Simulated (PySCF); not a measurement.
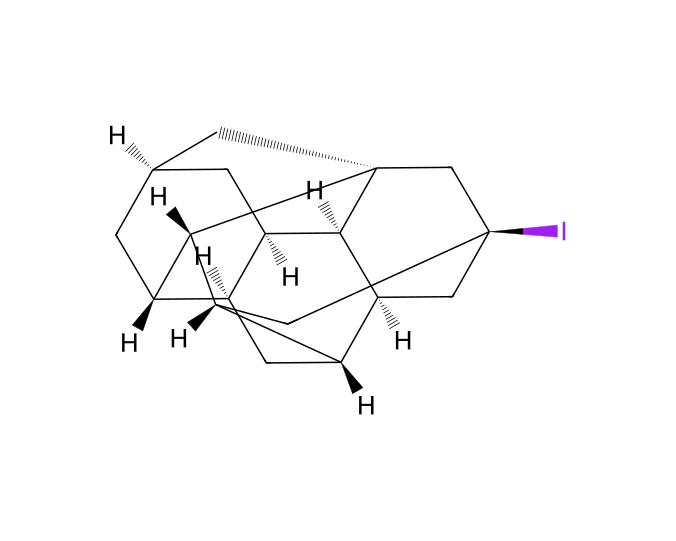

(Drawn from a calculation with PySCF.)

A structural formula.

### Write the SMILES.

I[C@@]12C[C@@H]3[C@H]4C[C@@H]5[C@H]6C[C@H]7C[C@@H]5[C@@H]3[C@@](C7)(C1)[C@H]6[C@H]4C2

### Give the formula, hydrogens included.

C18H23I.

### An optimisation with GFN2-xTB gave a structure of which point group?

Cs.

Cost: the PySCF run behind this (42 atoms in its input) took 2 min of wall time on one thread of Arm Neoverse V1, with a peak memory of 0.76 GiB. The host was shared with other jobs, which can slow a run.
